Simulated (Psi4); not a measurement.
**DLPNO-CCSD/6-31G(d,p) (sfX2C, density fitting, density fitting for correlation, Cartesian functions, pno convergence tight) run of MgH2 (SMILES [H][Mg][H])**

Aim: the energy difference between two shapes of MgH2 at DLPNO-CCSD/6-31G** (sfX2C, density fitting, density fitting for correlation, Cartesian functions, pno convergence tight), from 2 runs. 

The calculation is run with Psi4 1.11.

2 further runs of the same task are left out: 2 set aside as unsound or not needed.

### 1 The system as given

The species is MgH2 (3 atoms), meant as a singlet with charge 0. SMILES: `[H][Mg][H]`. The shape comes from GFN2-xTB, which is rough for such elements, and wasn't checked as a minimum.

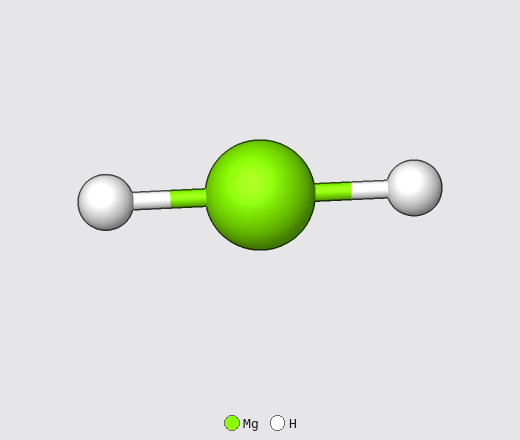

Viewed from a chosen angle; magnesium green, hydrogen white.

### 2 A single-point energy at DLPNO-CCSD/6-31G(d,p) (sfX2C, density fitting, density fitting for correlation, Cartesian functions, pno convergence tight)

Input file h2mg.xyz:

```xyz
3
H2Mg
Mg     0.000850     0.000480     0.000960
H     -0.017730    -0.021700     1.630720
H      0.016880     0.021220    -1.631680
```

Input file h2mg.py:

```python
import psi4

psi4.set_memory(1600000000)
psi4.set_num_threads(1)
psi4.set_output_file('output.dat', False)

with open('h2mg.xyz') as f:
    atoms = ''.join(f.readlines()[2:])
mol = psi4.geometry('0 1\n' + atoms + 'symmetry c1')

options = {'freeze_core': True, 'pno_convergence': 'tight', 'scf_type': 'df', 'relativistic': 'x2c'}
psi4.set_options(options)

energy_value = psi4.energy('dlpno-ccsd/6-31G**', molecule=mol)
print('E =', round(energy_value, 9))
```

On the command line:

```sh
$ python h2mg.py
```

output.dat, cut to the lines that bear on the results:

```text
[...]
  Running in c1 symmetry.
[...]
  Nuclear repulsion =    7.946907075330554
[...]
  Multiplicity = 1
[...]
  Nalpha       = 7
  Nbeta        = 7
[...]
    Number of basis functions: 29
[...]
    WARNING: The X2C and Dirac Hamiltonians have substatially different eigenvalues!
             This is probably caused by the recontraction of the basis set.
[...]
   @DF-RHF iter   1:  -200.98812491839027   -5.39131e-01   2.80094e-03 ADIIS/DIIS
[...]
    Orbital Energies [Eh]
    ---------------------
    Doubly Occupied:
       1A    -49.108516     2A     -3.775380     3A     -2.282608
       4A     -2.282608     5A     -2.280631     6A     -0.430907
       7A     -0.374407
[...]
  @DF-RHF Final Energy:  -200.99472496092733
   => Energetics <=
    Nuclear Repulsion Energy =              7.9469070753305537
    One-Electron Energy =                -296.8131493120725963
    Two-Electron Energy =                  87.8715172758147105
    Total Energy =                       -200.9947249609273285
[...]
 Multipole Moments:
 ------------------------------------------------------------------------------------
     Multipole            Electronic (a.u.)      Nuclear  (a.u.)        Total (a.u.)
 ------------------------------------------------------------------------------------
 L = 1.  Multiply by 2.5417464519 to convert [e a0] to [Debye]
 Dipole X            :         -0.0055068            0.0025309           -0.0029759
 Dipole Y            :          0.0048168           -0.0024891            0.0023277
 Dipole Z            :         -0.0000000           -0.0000000           -0.0000000
 Magnitude           :                                                    0.0037781
[...]
   * WARNING: This answer will likely vary from one obtained by a energy('dlpno-mp2') call
                due to lack of a semi-canonical MP2 prescreening step in DLPNO-MP2, as well
[...]
  @LCCSD iter   8:  -0.058227889489  6.670e-07  4.276e-07  2.335e-07        0
[...]
```

On the terminal:

```text
E = -201.05295285
```

It took 2.7 s on 1 thread of Intel Xeon Platinum 8488C (Sapphire Rapids), shared host; peak memory 0.19 GiB.

### 3 The distorted shape

Input file input.inp:

```
memory 1600 MB

molecule molecule1 {
  Mg     0.14739108    -0.10209056    -0.12425705
  H     -0.17486392    -0.05829049     3.04987624
  H     -0.16572709     0.06142555    -3.22532408
  units au
  symmetry c1
}

set freeze_core true
set pno_convergence tight
set scf_type df
set relativistic x2c

result, w = energy("dlpno-ccsd/6-31G**", return_wfn=True)
```

On the command line:

```sh
$ psi4 -n 1 input.inp input.out
```

input.out, cut to the lines that bear on the results:

```text
[...]
  Running in c1 symmetry.
[...]
  Nuclear repulsion =    7.764971213654888
[...]
  Multiplicity = 1
[...]
  Nalpha       = 7
  Nbeta        = 7
[...]
    Number of basis functions: 29
[...]
    WARNING: The X2C and Dirac Hamiltonians have substatially different eigenvalues!
             This is probably caused by the recontraction of the basis set.
[...]
   @DF-RHF iter   1:  -200.98853493797196   -5.50033e-01   2.81525e-03 DIIS/ADIIS
[...]
    Orbital Energies [Eh]
    ---------------------
    Doubly Occupied:
       1A    -49.115473     2A     -3.780299     3A     -2.287862
       4A     -2.287825     5A     -2.285206     6A     -0.427102
       7A     -0.371479
[...]
  @DF-RHF Final Energy:  -200.99560150189797
   => Energetics <=
    Nuclear Repulsion Energy =              7.7649712136548876
    One-Electron Energy =                -296.4106530424945731
    Two-Electron Energy =                  87.6500803269417474
    Total Energy =                       -200.9956015018979656
[...]
 Multipole Moments:
 ------------------------------------------------------------------------------------
     Multipole            Electronic (a.u.)      Nuclear  (a.u.)        Total (a.u.)
 ------------------------------------------------------------------------------------
 L = 1.  Multiply by 2.5417464519 to convert [e a0] to [Debye]
 Dipole X            :         -0.6599178            0.3056578           -0.3542599
 Dipole Y            :         -0.0657419            0.0334218           -0.0323200
 Dipole Z            :          0.0000000           -0.0000000            0.0000000
 Magnitude           :                                                    0.3557312
[...]
   * WARNING: This answer will likely vary from one obtained by a energy('dlpno-mp2') call
                due to lack of a semi-canonical MP2 prescreening step in DLPNO-MP2, as well
[...]
  @LCCSD iter   8:  -0.058201154029  7.561e-07  5.134e-07  2.800e-07        0
[...]
```

Run time: 3.3 s. Hardware: 1 thread of Intel Xeon Platinum 8488C (Sapphire Rapids), shared host; peak memory 0.19 GiB.

### 4 Results

At DLPNO-CCSD/6-31G** (sfX2C, density fitting, density fitting for correlation, Cartesian functions, pno convergence tight), 5 core orbitals frozen:

| quantity | value |
| --- | --- |
| first shape: total energy | -201.05295 Eh |
| first shape: HOMO energy (Hartree–Fock orbitals) | -10.19 eV |
| first shape: LUMO energy (Hartree–Fock orbitals) | 1.35 eV |
| first shape: HOMO–LUMO gap (Hartree–Fock orbitals) | 11.54 eV |
| first shape: correlation energy (5 core orbitals frozen) | -58.2 mEh |
| first shape: T1 diagnostic | 0.012 |
| distorted shape: total energy | -201.05380 Eh |
| distorted shape: HOMO energy (Hartree–Fock orbitals) | -10.11 eV |
| distorted shape: LUMO energy (Hartree–Fock orbitals) | 1.22 eV |
| distorted shape: HOMO–LUMO gap (Hartree–Fock orbitals) | 11.33 eV |
| distorted shape: correlation energy (5 core orbitals frozen) | -58.2 mEh |
| distorted shape: T1 diagnostic | 0.013 |
| energy change with the atoms displaced | -0.023 eV |

**Reading.** With the atoms displaced the energy falls by 0.02 eV (2.2 kJ/mol). The first shape isn't relaxed at this level, so the change isn't measured from a minimum.
